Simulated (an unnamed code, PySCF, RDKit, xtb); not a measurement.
# MgB3H3O: from the formula to a structure, part 2 of 3

Only the formula MgB3H3O is given. Aim: find the structure of lowest free energy at 400 K, then its properties.

xtb, the unnamed code and PySCF; isolated molecules. The steps go on from the part before.

## Step 6: The relaxed candidates

| label | spin | r2SCAN-D4/def2-SVP (kcal/mol) | B3LYP/6-31G*, relaxed (kcal/mol) | time | note |
| --- | --- | --- | --- | --- | --- |
| c769a | singlet | 0.0 | 0.0 | 49 s | rearranged to [Mg][BH]1[BH]2[O][BH]12 ‡ |
| c977a | singlet | 10.1 | 2.1 | 41 s |  |
| c159a | singlet | 6.8 | 2.8 | 48 s | rearranged to [BH]1[BH]2[BH]3[O][Mg]123 ‡ |
| c020a | singlet | 17.7 | 8.2 | 54 s | rearranged to [Mg][BH2][B]1[BH][O]1 ‡ |
| c738c | singlet | 17.3 | 10.3 | 29 s |  |
| c282a | singlet | 18.5 | 15.1 | 56 s | rearranged to [O]1[B]2[BH]3[Mg][BH2]123 ‡ |

‡ marks the bonded skeleton alone, with all bonds drawn single: no Lewis structure was assigned that passes a check against the bond lengths.

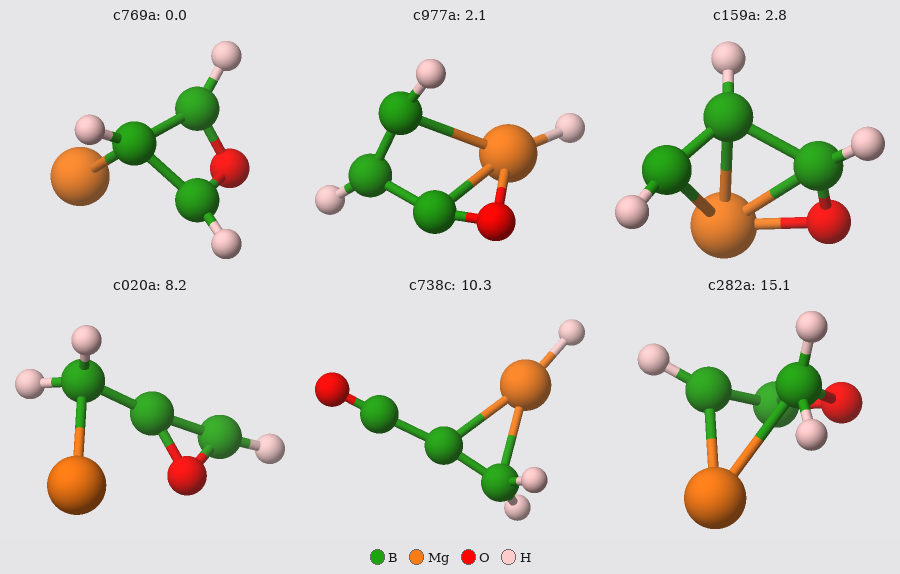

The relaxed structures, with energies at B3LYP/6-31G* in kcal/mol.

## Step 7: Vibrations and thermal terms

The lowest few in one piece go on as finalists (c020a, c738c, c282a drop out). Harmonic vibrations at B3LYP/6-31G* test each finalist and give the zero-point energy and the thermal terms. The first, c769a:

input.yaml reads:

```yaml
basis:
  gaussian:
    orbitals: 6-31G_st_-spherical.json
crystal:
  periodic: [false, false, false]
  atoms:
    - {symbol: B, position_ang: [-2.127196, -0.905381, -0.883569]}
    - {symbol: B, position_ang: [-0.526948, -1.481069, -0.981713]}
    - {symbol: B, position_ang: [-0.579244, 0.069770, -0.278861]}
    - {symbol: Mg, position_ang: [-0.696051, -2.445218, 1.005890]}
    - {symbol: O, position_ang: [-1.948770, 0.120953, 0.074497]}
    - {symbol: H, position_ang: [-3.127839, -0.917447, -1.542383]}
    - {symbol: H, position_ang: [0.178698, -2.225481, -1.587644]}
    - {symbol: H, position_ang: [0.053737, 1.086813, -0.299508]}
hamiltonian:
  xc: {name: B3LYP}
scf:
  lower_state_search: "off"
phonons: {}
```

The basis set 6-31G* is read from a file made from the Basis Set Exchange's data (not shown).

Command:

```console
$ dft run input.yaml --threads 1 --pin off --max-ram 2610MiB --events-out events.jsonl --progress --plain --runs-dir runs
```

Log (excerpt; [...] marks lines left out):

```text
Warning: RAYON_NUM_THREADS=1 ignored (pool sized by the plan → 1); use --threads N
Functional definition: B3LYP
  name "B3LYP"
[...]
893 factors; integrals over basis functions are off by at most 3.2e-4 eV
[...]
mean field -9569.34414629 eV, -351.6669110415 hartree, gradient 1.3e-6 eV, S^2 0.000000; 0 other end points of the search recorded, 0 dependent functions left out
[...]
Atom 6 at     0.178698    -2.225481    -1.587644 Å, force    -0.000200     0.000200     0.000237 eV/Å
Atom 7 at     0.053737     1.086813    -0.299508 Å, force     0.000274     0.000391     0.000057 eV/Å
Dipole moment:     0.131236    -0.607920     0.644363 e Å
Vibrations: 90.93 153.17 342.18 410.25 564.12 612.85 746.32 768.52 813.30 855.39 877.79 949.56 1041.50 1053.79 1227.78 2628.36 2638.85 2685.01 cm⁻¹, zero-point energy 1.144353 eV
Checks for a lower state left out: stability, starts, cluster_reference, orbital_swaps, neighbouring_geometries, increment
```

Wall time 2.1 min (1 thread of Arm Neoverse V1, shared host).

## Step 8: Zero-point energy and free-energy terms

At 400 K and 1 atm, ideal gas, rigid rotor and harmonic oscillator:

```csv
label,SMILES,spin,point group,lowest mode (cm⁻¹),zero-point (kcal/mol),G − E (kcal/mol)
c769a,[Mg][BH]1[BH]2[O][BH]12 ‡,singlet,Cs,91,26.4,0.1
c977a,[BH]1[BH][MgH]2[O][B]12 ‡,singlet,C1,105,22.9,-5.0
c159a,[BH]1[BH]2[BH]3[O][Mg]123 ‡,singlet,C1,103,25.2,-1.8
```

Chiral structures get −RT ln 2 for their mirror image.

‡ marks the bonded skeleton alone, with all bonds drawn single: no Lewis structure was assigned that passes a check against the bond lengths.

## Step 9: The final energy

Single points at CCSD(T)/def2-SVP + MP2/def2-TZVPP - MP2/def2-SVP on the refined geometries decide the order.

c769a, CCSD(T)/def2-SVP:

input.yaml, as its differences from that of step 7:

```diff
@@ -1,4 +1 @@
-basis:
-  gaussian:
-    orbitals: 6-31G_st_-spherical.json
 crystal:
@@ -14,6 +11,4 @@
     - {symbol: H, position_ang: [0.053737, 1.086813, -0.299508]}
-hamiltonian:
-  xc: {name: B3LYP}
-scf:
-  lower_state_search: "off"
-phonons: {}
+basis:
+  gaussian: {orbitals: def2-SVP}
+correlation: {method: ccsd_t, frozen_orbitals: {B: 1, H: 0, O: 1, Mg: 1}}
```

Command:

```console
$ dft run input.yaml --threads 1 --pin off --max-ram 2610MiB --events-out events.jsonl --progress --plain --runs-dir runs
```

Log (excerpt; [...] marks lines left out):

```text
Warning: RAYON_NUM_THREADS=1 ignored (pool sized by the plan → 1); use --threads N
Functional definition: HF
  name "HF"
[...]
856 factors; integrals over basis functions are off by at most 1.2e-3 eV
[...]
mean field -9525.48905847 eV, -350.0552662904 hartree, gradient 2.4e-6 eV, S^2 0.000000; 1 other end points of the search recorded, 0 dependent functions left out; unrestricted orbitals would lower it
5 core orbitals not correlated: weight in the atoms' cores, before any rotation towards them, 1.000 or more for the frozen orbitals, at most 0.000 for the correlated occupied ones
reference -9525.48905847 eV, -350.0552662904 hartree; 14, 14 occupied and 70, 70 virtual orbitals, 856 factors
second order -13.20472890 eV of doubles, -0.00000000 eV of singles
cycle   1  -13.54528562 eV  change   -3.4e-1 eV  update   1.2e-1
[...]
cycle  11  -14.13795073 eV  change    3.4e-5 eV  update   2.8e-5
perturbative correction -0.61305990 eV, -0.0225295358 hartree
Total energy: -9540.24006910 eV, -350.5973559324 hartree
```

Run time: 11 s. Hardware: 1 thread of Arm Neoverse V1, shared host.

## Step 10: c769a at MP2/def2-TZVPP

input.yaml, as its differences from that of step 9:

```diff
@@ -12,3 +12,8 @@
 basis:
-  gaussian: {orbitals: def2-SVP}
-correlation: {method: ccsd_t, frozen_orbitals: {B: 1, H: 0, O: 1, Mg: 1}}
+  gaussian:
+    orbitals: def2-TZVPP
+magnetization:
+  spin_polarized: false
+correlation:
+  method: mp2
+  frozen_orbitals: {B: 1, H: 0, O: 1, Mg: 1}
```

Command:

```console
$ dft run input.yaml --threads 1 --pin off --max-ram 2610MiB --events-out events.jsonl --progress --plain --runs-dir runs
```

Log (excerpt; [...] marks lines left out):

```text
Warning: RAYON_NUM_THREADS=1 ignored (pool sized by the plan → 1); use --threads N
[... 2 set-up lines as earlier in the session ...]
[...]
1283 factors; integrals over basis functions are off by at most 1.1e-3 eV
[...]
mean field -9532.19197289 eV, -350.3015938521 hartree, gradient 2.4e-6 eV, S^2 0.000000; 0 other end points of the search recorded, 0 dependent functions left out; unrestricted orbitals would lower it
5 core orbitals not correlated: weight in the atoms' cores, before any rotation towards them, 1.000 or more for the frozen orbitals, at most 0.000 for the correlated occupied ones
reference -9532.19197289 eV, -350.3015938521 hartree; 14, 14 occupied and 179, 179 virtual orbitals, 1283 factors
second order -20.32215898 eV of doubles, -0.00000000 eV of singles
Total energy: -9552.51413187 eV, -351.0484194197 hartree
```

Run time: 6.9 s. Hardware: 1 thread of Arm Neoverse V1, shared host.

## Step 11: c977a at CCSD(T)/def2-SVP

input.yaml reads:

```yaml
crystal:
  periodic: [false, false, false]
  atoms:
    - {symbol: B, position_ang: [-0.590105, 0.314172, -4.112126]}
    - {symbol: B, position_ang: [-0.685415, -1.378204, -2.870813]}
    - {symbol: B, position_ang: [-1.745010, -0.775753, -3.762619]}
    - {symbol: Mg, position_ang: [-0.543156, 1.093594, -1.910008]}
    - {symbol: O, position_ang: [0.253760, 1.203219, -3.836869]}
    - {symbol: H, position_ang: [-0.500030, 2.006763, -0.476995]}
    - {symbol: H, position_ang: [0.325290, -1.705162, -2.344903]}
    - {symbol: H, position_ang: [-2.880324, -0.748249, -4.105452]}
basis:
  gaussian:
    orbitals: def2-SVP
correlation:
  method: ccsd_t
  frozen_orbitals: {B: 1, H: 0, O: 1, Mg: 1}
```

Command:

```console
$ dft run input.yaml --threads 1 --pin off --max-ram 2610MiB --events-out events.jsonl --progress --plain --runs-dir runs
```

Log (excerpt; [...] marks lines left out):

```text
Warning: RAYON_NUM_THREADS=1 ignored (pool sized by the plan → 1); use --threads N
[... 2 set-up lines as earlier in the session ...]
[...]
860 factors; integrals over basis functions are off by at most 1.1e-3 eV
[...]
mean field -9525.61669593 eV, -350.0599568805 hartree, gradient 7.9e-6 eV, S^2 0.000000; 0 other end points of the search recorded, 0 dependent functions left out
5 core orbitals not correlated: weight in the atoms' cores, before any rotation towards them, 1.000 or more for the frozen orbitals, at most 0.000 for the correlated occupied ones
reference -9525.61669593 eV, -350.0599568805 hartree; 14, 14 occupied and 70, 70 virtual orbitals, 860 factors
second order -13.05956068 eV of doubles, -0.00000000 eV of singles
cycle   1  -13.36436143 eV  change   -3.0e-1 eV  update   1.2e-1
[...]
cycle  11  -13.96886369 eV  change   -3.3e-6 eV  update   3.0e-5
perturbative correction -0.58581995 eV, -0.0215284862 hartree
Total energy: -9540.17137957 eV, -350.5948316388 hartree
```

It took 9.9 s on 1 thread of Arm Neoverse V1, shared host.

For c769a, c159a the log finds that unrestricted Hartree-Fock orbitals lie lower, a sign to watch the closed-shell reference there.

## Step 12: The ranking

Energies in kcal/mol from c977a; G adds the thermal terms to the CCSD(T)/def2-SVP + MP2/def2-TZVPP - MP2/def2-SVP energy.

| label | SMILES | spin | B3LYP/6-31G* | HF/def2-SVP | MP2/def2-SVP | CCSD(T)/def2-SVP + MP2/def2-TZVPP - MP2/def2-SVP | G | share at equilibrium | T1 |
| --- | --- | --- | --- | --- | --- | --- | --- | --- | --- |
| c977a | [BH]1[BH][MgH]2[O][B]12 ‡ | singlet | 0.0 | 0.0 | 0.0 | 0.0 | 0.0 | 94.7 % | 0.018 |
| c769a | [Mg][BH]1[BH]2[O][BH]12 ‡ | singlet | -2.1 | 2.9 | -0.4 | -2.8 | 2.3 | 4.9 % | 0.019 |
| c159a | [BH]1[BH]2[BH]3[O][Mg]123 ‡ | singlet | 0.7 | 3.9 | 7.0 | 1.4 | 4.6 | 0.3 % | 0.023 |

‡ marks the bonded skeleton alone, with all bonds drawn single: no Lewis structure was assigned that passes a check against the bond lengths.

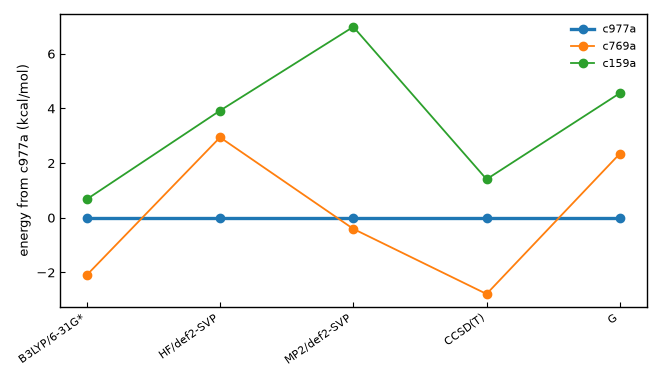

The finalists at each level, measured from c977a.

Lowest found: c977a, `[BH]1[BH][MgH]2[O][B]12` ‡, a singlet of point group C1. Bond lengths: B1–B3 1.626 Å, B2–B3 1.510 Å, B1–Mg4 2.336 Å, B2–Mg4 2.656 Å, B1–O5 1.256 Å, Mg4–O5 2.088 Å, Mg4–H6 1.700 Å, B2–H7 1.185 Å, B3–H8 1.186 Å. Some angles: B1–B3–B2 84.0°, B3–B1–Mg4 92.0°, B3–B1–O5 154.7°, Mg4–B1–O5 62.9°, B3–B2–Mg4 83.1°, B1–Mg4–B2 49.3°, B1–Mg4–O5 32.4°, B2–Mg4–O5 74.7°, B1–O5–Mg4 84.8°, B1–B3–H8 127.0°.

```xyz
8

B    -0.5901    0.3142   -4.1121
B    -0.6854   -1.3782   -2.8708
B    -1.7450   -0.7758   -3.7626
Mg   -0.5432    1.0936   -1.9100
O     0.2538    1.2032   -3.8369
H    -0.5000    2.0068   -0.4770
H     0.3253   -1.7052   -2.3449
H    -2.8803   -0.7482   -4.1055
```

‡ marks the bonded skeleton alone, with all bonds drawn single: no Lewis structure was assigned that passes a check against the bond lengths.

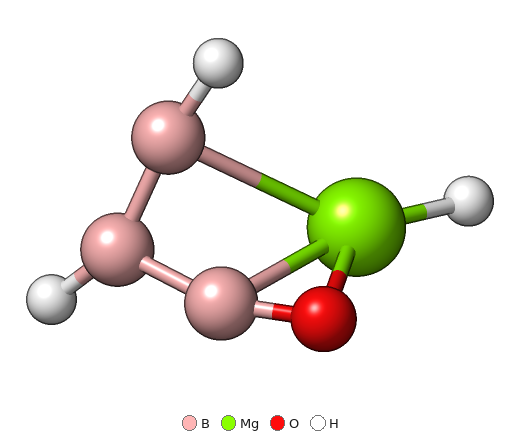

The lowest structure found, seen from a chosen angle (boron pink, magnesium green, oxygen red, hydrogen white).

## Step 13: Density, orbitals and dipole (PBE0/def2-TZVPD)

input.yaml reads:

```yaml
basis:
  gaussian:
    orbitals: def2-TZVPD
crystal:
  periodic: [false, false, false]
  atoms:
    - symbol: B
      position_ang: [-0.590105, 0.314172, -4.112126]
    - symbol: B
      position_ang: [-0.685415, -1.378204, -2.870813]
    - symbol: B
      position_ang: [-1.745010, -0.775753, -3.762619]
    - symbol: Mg
      position_ang: [-0.543156, 1.093594, -1.910008]
    - symbol: O
      position_ang: [0.253760, 1.203219, -3.836869]
    - symbol: H
      position_ang: [-0.500030, 2.006763, -0.476995]
    - symbol: H
      position_ang: [0.325290, -1.705162, -2.344903]
    - symbol: H
      position_ang: [-2.880324, -0.748249, -4.105452]
magnetization:
  spin_polarized: false
  initial_magnetization: 0
hamiltonian:
  xc: pbe0
output: {forces: true, orbitals: {seedname: orbitals}}
```

Command:

```console
$ dft run input.yaml --threads 1 --pin off --max-ram 2610MiB --events-out events.jsonl --progress --plain --runs-dir runs
```

Log (excerpt; [...] marks lines left out):

```text
Warning: RAYON_NUM_THREADS=1 ignored (pool sized by the plan → 1); use --threads N
Functional definition: PBE0
  name "PBE0"
[...]
1140 factors; their error is unknown
[...]
mean field -9562.33592511 eV, -351.4093636637 hartree, gradient 5.2e-5 eV, S^2 0.000000; 0 other end points of the search recorded, 0 dependent functions left out
[...]
reference -9562.33597159 eV, -351.4093653718 hartree; 19, 19 occupied and 194, 194 virtual orbitals, 1140 factors
[...]
Atom 3 at    -0.543156     1.093594    -1.910008 Å, force     0.044908    -0.014709    -0.110053 eV/Å
Atom 4 at     0.253760     1.203219    -3.836869 Å, force    -0.383918    -0.344257    -0.056631 eV/Å
Atom 5 at    -0.500030     2.006763    -0.476995 Å, force    -0.013108    -0.057965    -0.063461 eV/Å
Atom 6 at     0.325290    -1.705162    -2.344903 Å, force     0.036184     0.028398     0.037299 eV/Å
Atom 7 at    -2.880324    -0.748249    -4.105452 Å, force     0.006627     0.033037    -0.003079 eV/Å
Dipole moment:    -0.011263    -0.141028    -0.010647 e Å
```

Wall time 13 s (1 thread of Arm Neoverse V1, shared host).

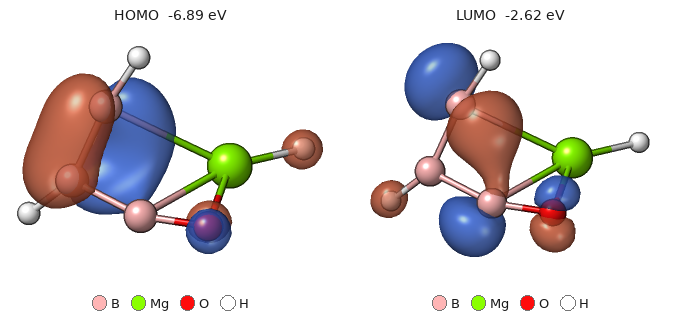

Frontier orbitals of this run, surfaces at ±0.2 Å^-3/2.

(Part 2 of 3 ends here.)
